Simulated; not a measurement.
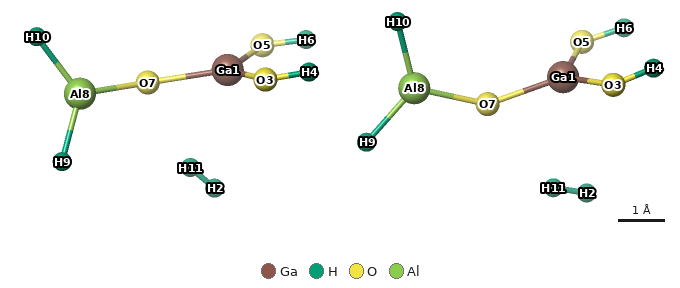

Two geometries of GaAlH$_{6}$O$_{3}$, drawn at one scale. One is the start of a relaxation, the other its converged end. Style: ball-and-stick. Shown at a tilt.

All numbers below come from RKS PBE-D4/def2-SVP. Set-up: no spin polarisation; force threshold 0.03 eV/Å; at most 50 steps.

Which one is relaxed?

Answer. The right one is the relaxed one. The run was meant to prepare an end point of a later path (reaction) calculation, from a guessed geometry; whether the relaxed structure still is that end point isn't judged here. The largest move after the best rigid fit is that of H9, 1.06 Å. By element the largest moves are H 1.06 Å, O 0.57 Å, Ga 0.22 Å, Al 0.18 Å. Some distances before and after: H2–H11 0.724 → 0.772 Å, Ga1–O7 1.784 → 1.779 Å. Among the angles between lasting bonds that change: Ga1–O7–Al8 152.2° → 147.5°. Among other motions, groups turn about O7–Al8 by about 95°, Ga1–O7 by about 80°. After 24 accepted moves (27 points after the start) the energy has fallen by 0.116 eV. Largest force component: 1.9 eV/Å at the start, 0.02 eV/Å at the end. The line search rejected the trial steps at points 5, 13, 18 of the run, counted from 0. The run took 43 s on 4 threads of Arm Neoverse V2, on a shared host, peak memory 0.17 GiB.

Limits of the set-up: the start holds two separate molecules, 2.2 Å apart at their closest, whose relative position is a soft coordinate.
